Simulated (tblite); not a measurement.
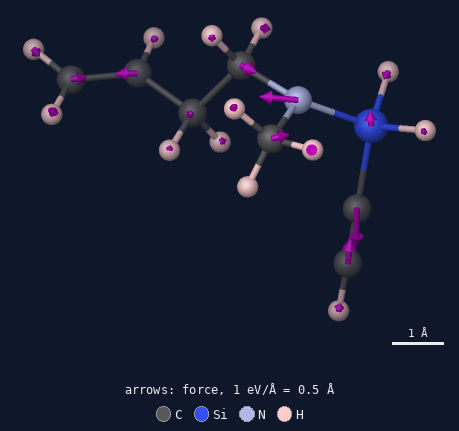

Starting geometry of C7H13NSi with the computed forces as purple arrows. Style: ball-and-stick. Shown from a free direction.

Method: tblite 0.8.0, GFN2-xTB geometry optimisation, gas phase. 

Is this structure relaxed? If not, where do the atoms go?

It isn't relaxed: the largest force vector, on a C atom, is 1.71 eV/Å. The final displacements have little in common with the starting forces (cosine between the two patterns 0.13). An H atom moves most after the best rigid fit: 0.32 Å. By element the largest moves are H 0.32 Å, C 0.23 Å, Si 0.09 Å, N 0.08 Å. Some distances before and after: C–N 1.486 → 1.440 Å, H–Si 1.488 → 1.464 Å, C–C 1.337 → 1.320 Å, C–C 1.217 → 1.203 Å. Bond angles that change, for instance: H–Si–H 109.9° → 114.8°, C–Si–N 110.3° → 114.8°, C–N–C 110.1° → 114.0°. Over 115 geometry steps the energy falls by 16.3 kJ/mol.

The GFN2-xTB geometry optimisation behind this (22 atoms in its input) took 1.8 s (wall time) on one thread of Arm Neoverse N1, with a peak memory of 0.18 GiB. The host was shared with other jobs, which can slow a run.
